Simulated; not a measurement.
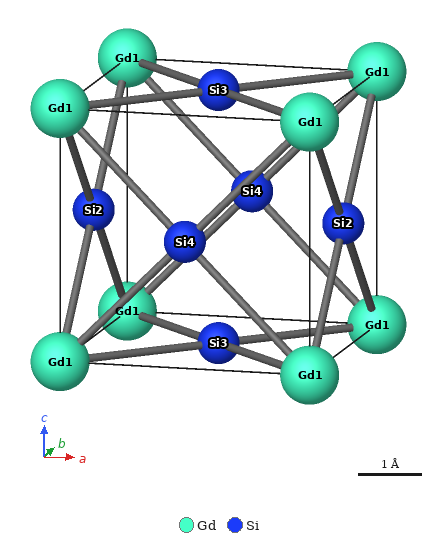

*The structure as given in the input (ball-and-stick view of the cell of the calculation, seen slightly off an axis; atoms are numbered from 1 in the order of the input). An atom can appear more than once, as a periodic image.*

## GdSi3: single-point calculation

- system: GdSi3 (4 atoms in the cell)
- method: DFT PBE+U, scalar-relativistic, plane waves, PAW, Ueff = 6 eV on Gd f, spin-polarised

The structure was built on a prototype by a generator; it need not be a known phase. Figures and captions count atoms from 1; the log counts them from 0 in places.

Input file:
```yaml
crystal:
  lattice:
    - [4.1498859792, 0.0, 0.0]
    - [0.0, 4.1498859792, 0.0]
    - [0.0, 0.0, 4.1498859792]
  atoms:
    - { symbol: Gd, position: [0.0, 0.0, 0.0], spin: 7.74 }
    - { symbol: Si, position: [0.0, 0.5, 0.5] }
    - { symbol: Si, position: [0.5, 0.5, 0.0] }
    - { symbol: Si, position: [0.5, 0.0, 0.5] }
basis:
  ecutwfc: 420
  ecutrho_ratio: 4
kpoints:
  mp_grid: { grid: [8, 8, 8] }
hamiltonian:
  xc: pbe
  hubbard: { sites: [{ species: Gd, l: f, u_eff: 6.0 }] }
scf:
  occupations: { method: gaussian, width: 0.05 }
  lower_state_search: "off"
output:
  forces: true
  stress: true
  eigenvalues: true
  populations: true
  hubbard: { sites: [{ species: Gd, l: f }] }
magnetization:
  spin_polarized: true
checkpoint:
  read: start.run
  write: ck
  compress: false
  write_wavefunctions: false
  write_every: 100000
```

Launch command:
```bash
dft run input.yaml --threads 2 --pin off --max-ram 2662MiB --backend cpu --events-out ev --progress --plain --runs-dir out
```

What the program printed:
```
Warning: checkpoint.read: spin seed differs: saved fdd47a2b4667…, current 9638b29ec7f6…; the loaded state replaces the seed-built initial guess (but the starting_ns of a DFT+U solve that opens without the state's occupation matrices), so the run may converge into the producing seed's basin, or, where the symmetry group that follows from this deck's starting moments and starting_ns does not hold the saved magnetisation, lose that magnetisation at its first build. Where atoms have moved since the state was saved, this difference can also decide whether moments are moved with them. A self-consistent run of this deck without the state starts from its starting moments and, under a DFT+U term, its starting_ns
Gd: projections on atomic orbitals take those of the free atom [Kr 4d10] 4f7 5s2 5p6 5d1 6s2, of charge +0.00 (hamiltonian.pseudopotentials.projection_atoms); the dataset's partial waves leave at most 2.5e-4 of an orbital's norm unspanned inside its sphere
Si: projections on atomic orbitals take those of the free atom [Ne] 3s2 3p2, of charge +0.00 (hamiltonian.pseudopotentials.projection_atoms); the dataset's partial waves leave at most 6.1e-8 of an orbital's norm unspanned inside its sphere
Engine: dft, aarch64-unknown-linux-gnu
Pseudopotentials: kind: paw
Pseudopotential: Gd, paw, valence charge 18, recommended cutoff 420 eV (normal), Gd.paw
Pseudopotential: Si, paw, valence charge 4, recommended cutoff 420 eV (normal), Si.paw
Functional definition: PBE
  parameter kappa = 0.804
  parameter beta = 0.06672455060314922
  exchange = pbe_x(kappa = kappa, mu = beta*pi^2/3)
  correlation = pbe_c(beta = beta)
Crystal: 4 atoms, lattice volume = 71.467 Å³
Basis set: ecut = 420 eV, 1365 PW (Γ), exchange–correlation on 60×60×60 points (8 copies of the dense FFT grid, shifted against one another)
Bands: 23, of which v1, the nominal top of the filled ones, is band 15 counted from 1 (14 counted from 0)
Symmetry: 48 space group operations
Space group: Pm-3m (ITA 221), of the structure as read, at distance tolerance 4.1e-5 Å
Magnetic group: BNS 221.92 (UNI 1594), of the structure as read, at distance tolerance 4.1e-5 Å
k-points: 35 of 512
Non-local potential: Gd, projectors of the file, l = 0: 3, l = 1: 2, l = 2: 2, l = 3: 3
Non-local potential: Si, projectors of the file, l = 0: 2, l = 1: 2, l = 2: 2
PAW form: soft (Blöchl's): semilocal exchange-correlation on the pseudo side does not see the compensation charge
PAW one-centre angular grid: Gd, 590 points (default); XC on 64 Gauss nodes
PAW one-centre angular grid: Si, 110 points (default); XC on 64 Gauss nodes
Initial density: read from a saved state, or passed on in memory by an earlier SCF of this step, an earlier step, the calling program or the single point that the run made first
Stability of the state it starts from, as read at its close in the collinear treatment: not read negative (Ritz values of 1 − χ₀K, real part plus size of imaginary part, from 0.48 to 1.1, by its mixing steps under the symmetry group of the SCF that read it); its run was given moments
Starting moments: Σ|m| = 7.74 μB on 1 of 4 sites; this step starts from the density that it was given
Initial wavefunctions: pseudopotential atomic-orbital guess
Functional: x = pbe(κ = 0.804, μ = 0.2195149727645171), c = pbe(β = 0.06672455060314922)
iter 1 solved again at ethr=2.70e-5 eV; its pass at ethr=3.10e-3 eV (dr2=8.09e-3 eV) is discarded
SCF iter   1: F=—  HF=-11240.229381 eV  |F-HF|=—  |Δ(HF+E_count)|=         —  Δρ=1.50e-3 (↑1.50e-3 ↓1.42e-3)  dr2=8.16e-3  dr2_m=5.10e-4  M=7.066 μB ∫|m|=7.178 μB  β_m=0.30  ethr=2.70e-5  ⟨swp⟩=2.1  Hψ=10701  notcnv=0
preconditioner: auto → Kerker (q_TF=auto, 2.361 Å⁻¹)  [metal: Δε(μ)=0.034 eV  Ē_g=11.800 eV  σ=0.050 eV  W_gap=0.36  n_scr=18 (ndim 8)  ℏωp=23.2 eV  f_vac=0.000  D(μ)=3.42/eV (n_scr^D=26)]
spin=Collinear: Kerker preconditioning applied to the charge; magnetization (m = ρ↑ − ρ↓) channel mixes plain (no charge-response kernel on spin).
SCF iter   2: F=—  HF=-11240.228938 eV  |F-HF|=—  |Δ(HF+E_count)|=   4.43e-4  Δρ=1.17e-3 (↑1.17e-3 ↓1.13e-3)  dr2=4.79e-3  dr2_m=3.44e-4  M=7.052 μB ∫|m|=7.181 μB  β_m=0.64  ethr=2.70e-5  ⟨swp⟩=1.1  Hψ=1615  notcnv=0
SCF iter   3: F=—  HF=-11240.228670 eV  |F-HF|=—  |Δ(HF+E_count)|=   2.68e-4  Δρ=2.74e-4 (↑2.74e-4 ↓2.15e-4)  dr2=8.32e-5  dr2_m=2.20e-5  M=6.999 μB ∫|m|=7.200 μB  β_m=0.57  ethr=1.60e-5  ⟨swp⟩=2.1  Hψ=2649  notcnv=0
SCF iter   4: F=—  HF=-11240.228672 eV  |F-HF|=—  |Δ(HF+E_count)|=   2.36e-6  Δρ=1.39e-4 (↑1.39e-4 ↓1.16e-4)  dr2=2.03e-5  dr2_m=5.63e-6  M=6.992 μB ∫|m|=7.203 μB  β_m=0.79  ethr=2.77e-7  ⟨swp⟩=2.0  Hψ=3024  notcnv=0
SCF iter   5: F=—  HF=-11240.228689 eV  |F-HF|=—  |Δ(HF+E_count)|=   1.63e-5  Δρ=2.27e-5 (↑2.27e-5 ↓1.98e-5)  dr2=5.76e-7  dr2_m=1.62e-7  M=6.986 μB ∫|m|=7.205 μB  β_m=0.89  ethr=6.77e-8  ⟨swp⟩=2.3  Hψ=2592  notcnv=0
SCF iter   6: F=—  HF=-11240.228689 eV  |F-HF|=—  |Δ(HF+E_count)|=   5.51e-7  Δρ=4.72e-6 (↑4.72e-6 ↓3.72e-6)  dr2=2.42e-8  dr2_m=6.53e-9  M=6.985 μB ∫|m|=7.206 μB  β_m=0.95  ethr=3.33e-10  ⟨swp⟩=6.7  Hψ=7916  notcnv=0
SCF iter   7: F=-11240.228689 eV  HF=-11240.228689 eV  |F-HF|=6.57e-10  |Δ(HF+E_count)|=   1.84e-8  Δρ=1.12e-6 (↑9.61e-7 ↓1.12e-6)  dr2=1.04e-9  dr2_m=3.08e-10  M=6.985 μB ∫|m|=7.206 μB  ethr=8.08e-11  ⟨swp⟩=4.5  Hψ=5506  notcnv=0
SCF 1 converged in 7 iterations: F = -11240.228689 eV  dr2 = 1.04e-9
  greatest PAW one-centre occupation: 0.998 electrons in one spin orbital (limit 2), on the Gd atom at site 0 (counted from 0), in its partial waves of l = 0
SCF converged after 7 iterations
Magnetization: 6.9847 μB (18.4923 up, 11.5077 down)
Absolute magnetization: 7.2058 μB (∫|ρ↑−ρ↓|, with the PAW one-centre terms)
Spin contamination: 0.0773 ħ² per cell (⟨S²⟩ above its minimum at these occupations)
Per-site moments (μB) at R_I (Å): [(7.01277681935146, 1.2104451632803594), (-0.02903130126327329, 1.2104451632803594), (-0.02903130126327418, 1.2104451632803594), (-0.029031301263273003, 1.2104451632803594)]
Free energy (F): -11240.228689 eV
Harris-Foulkes:  -11240.228689 eV  (|F-HF|=6.57e-10)
Internal energy: -11240.224363 eV  (E = F + TS)
E sigma→0 (E₀):  -11240.226526 eV
Entropy (-TS):   -0.004326 eV (-1.082 meV/atom)
Fermi energy:    12.143849 eV
--- Per-component energies (eV) ---
  E_band       = 25.616121
  E_kinetic    = 528.720082
  E_local      = -2418.744417  (includes V_loc(G=0)·N_el)
  E_nonlocal   = 360.499693
  E_hartree    = 1040.380973
  E_xc         = -403.142691
  E_vxc        = -398.839856  (∫ρ·V_xc dr)
  E_hubbard    = 0.169519  (on-site DFT+U / exact-exchange correction)
  E_vhub       = -20.769474  (the Hubbard potential's part of the band-sum identity)
  E_paw        = -7983.298039  (= ΣΔE_a)
  E_vpaw       = -106.012727  (= ΣTr[D̂ρ^β])
  E_aug_tail   = 0.000022  (compensation charges beyond the density's cutoff)
  E_ewald      = -2364.809505
  E_smearing   = -0.004326  (= −TS)
  E_closure    = -0.000000  (closes the sum)
  Σ components = -11240.228689   (vs F -11240.228689, Δ=0.00e0)
--- Forces (eV/Å), atoms counted from 1 ---
  atom   1  Gd    -0.00000000    -0.00000000    -0.00000000
  atom   2  Si     0.00000000     0.00000000    -0.00000000
  atom   3  Si     0.00000000     0.00000000     0.00000000
  atom   4  Si    -0.00000000    -0.00000000    -0.00000000
  max |Σ_I F_I| component: 9.86e-31 eV/Å
--- Stress (GPa, compression-positive) ---
        0.867205       0.000000       0.000000
        0.000000       0.867205       0.000000
        0.000000       0.000000       0.867205
  P = ⅓ Tr σ = 0.8672 GPa (8.672 kbar)
--- Band table (eV; the first three rows and the last of 70) ---
  k-point 0 ↑: bands = ["-32.7736", "-10.2518", "-10.2518", "-10.2518", "0.2839", "4.4917", "4.4917", "4.4917", "4.5038", "4.5038", "4.5038", "4.5340", "6.6142", "6.6142", "9.0039", "9.0039", "9.0039", "13.1654", "13.1654", "13.1654", "13.4952", "14.3064", "14.3064"]
  k-point 1 ↑: bands = ["-32.7730", "-10.2770", "-10.2494", "-10.2494", "0.4412", "4.4768", "4.4940", "4.4940", "4.4955", "4.5081", "4.5081", "4.5323", "6.0793", "6.7573", "8.9569", "8.9569", "9.3706", "12.5924", "12.5924", "12.8663", "13.2372", "13.9935", "15.1561"]
  k-point 2 ↑: bands = ["-32.7715", "-10.3369", "-10.2437", "-10.2437", "0.8957", "4.4444", "4.4542", "4.4971", "4.4971", "4.5215", "4.5215", "4.5279", "5.0021", "7.1722", "8.8216", "8.8216", "10.2223", "11.3198", "12.0844", "12.0844", "13.4264", "14.8790", "15.5034"]
  k-point 34 ↓: bands = ["-29.6811", "-8.1958", "-8.1958", "-8.1958", "4.3743", "4.3743", "4.3743", "6.2621", "8.7794", "8.7794", "8.7794", "14.1063", "15.4664", "15.4664", "15.4664", "15.7148", "15.7148", "15.7148", "15.8119", "16.4552", "16.4552", "17.8857", "17.8857"]
Occupation matrices written to [file]
--- Löwdin populations: 4 sites ---
  site symbol       q [e]    m [muB]
     0     Gd     18.1158     7.1272
     1     Si      3.9012    -0.0452
     2     Si      3.9012    -0.0452
     3     Si      3.9012    -0.0452
  spilling = 0.006024 (of n_electrons = 30.000000)
--- Occupation matrices: 1 shell (run DFT+U table (all-electron-ortho-atomic); ε = 1.15e-4) ---
  Gd0 f_4F: site group Oh (m-3m)
  Gd0 f_4F up     Tr n = 6.9897  λ = 0.998 0.998 0.998 0.999 0.999 0.999 0.999  [3× z(x2-y2) 0.33 (T2u 1.00) T2u(1.00) | 4× z3 0.25 (T1u 0.75) T1u(0.75)]
  Gd0 f_4F dn     Tr n = 0.0465  λ = 0.005 0.005 0.005 0.006 0.009 0.009 0.009  [3× z3 0.33 (T1u 1.00) T1u(1.00) | xyz 1.00 (A2u 1.00) A2u(1.00) | 3× z(x2-y2) 0.33 (T2u 1.00) T2u(1.00)]
  Tr n, λ and their labels are of the run-group-symmetrised matrices; stabiliser: 48 of 96 elements of G0×{1,Θ} (closed), max defect 4.1e-15 at τ = 2.4e-5
```

File populations.tsv:
```
# site	symbol	l	j	q_up	q_dn
# orbitals = lowdin
# n_electrons = 30.000000
# spilling = 0.006024
# projection_atom_Gd: [Kr 4d10] 4f7 5s2 5p6 5d1 6s2
# projection_atom_Si: [Ne] 3s2 3p2
0	Gd	0_5S	-	0.973140	0.976842
0	Gd	0_6S	-	0.195873	0.181339
0	Gd	1_5P	-	2.982742	2.974165
0	Gd	2_5D	-	1.476808	1.307036
0	Gd	3_4F	-	6.992958	0.054902
1	Si	0_3S	-	0.682707	0.695490
1	Si	1_3P	-	1.245274	1.277684
2	Si	0_3S	-	0.682707	0.695490
2	Si	1_3P	-	1.245274	1.277684
3	Si	0_3S	-	0.682707	0.695490
3	Si	1_3P	-	1.245274	1.277684
```

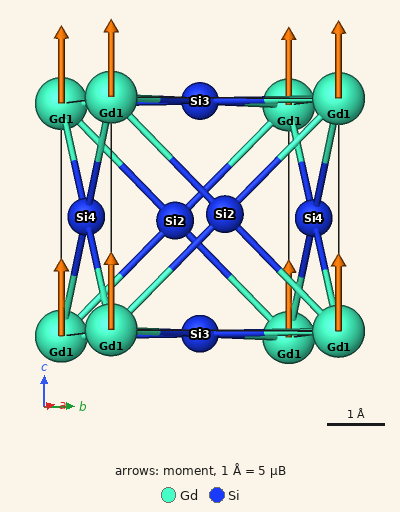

*Magnetic moments of the sites as orange arrows (ball-and-stick view of the cell of the calculation, seen at an oblique angle; atoms are numbered from 1 in the order of the input); small moments hardly show. The run is collinear, so the axis drawn is arbitrary.*

Site moments: Gd1 (7.01 μB). They are counted near the atoms and needn't add up to the moment of the cell.

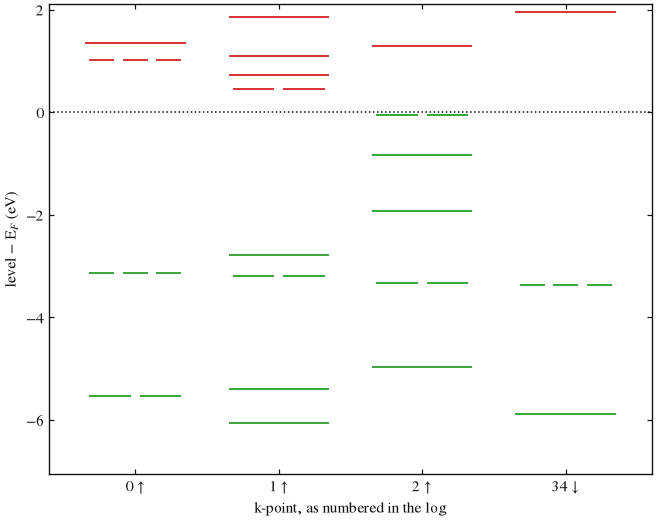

*Kohn–Sham levels near the Fermi level (dotted) at the few k-points that the log prints; levels within 0.02 eV of each other stand side by side.*

The system is metallic on the full mesh.

Summary:

```json
{"quantity": "outcome", "value": "converged"}
{"quantity": "space group (tolerance 0.01 Å)", "value": "Pm-3m (221)"}
{"quantity": "electrons treated", "value": "30"}
{"quantity": "free energy", "value": "−11240.2287 eV"}
{"quantity": "Fermi energy", "value": "12.144 eV"}
{"quantity": "gap on the k-point mesh", "value": "none (metallic)"}
{"quantity": "net moment of the cell", "value": "6.98 μB"}
{"quantity": "integrated absolute moment", "value": "7.21 μB"}
{"quantity": "pressure", "value": "0.87 GPa"}
{"quantity": "largest force (length of the vector)", "value": "under 0.001 eV/Å"}
{"quantity": "hardware", "value": "2 threads of Arm Neoverse V2, 24 GiB of memory available, shared host"}
{"quantity": "wall time", "value": "4.6 s (CPU time 8.6 s)"}
{"quantity": "peak memory", "value": "0.45 GiB"}
```

DFT+U on an f shell has many self-consistent states, and spin–orbit coupling is left out here.
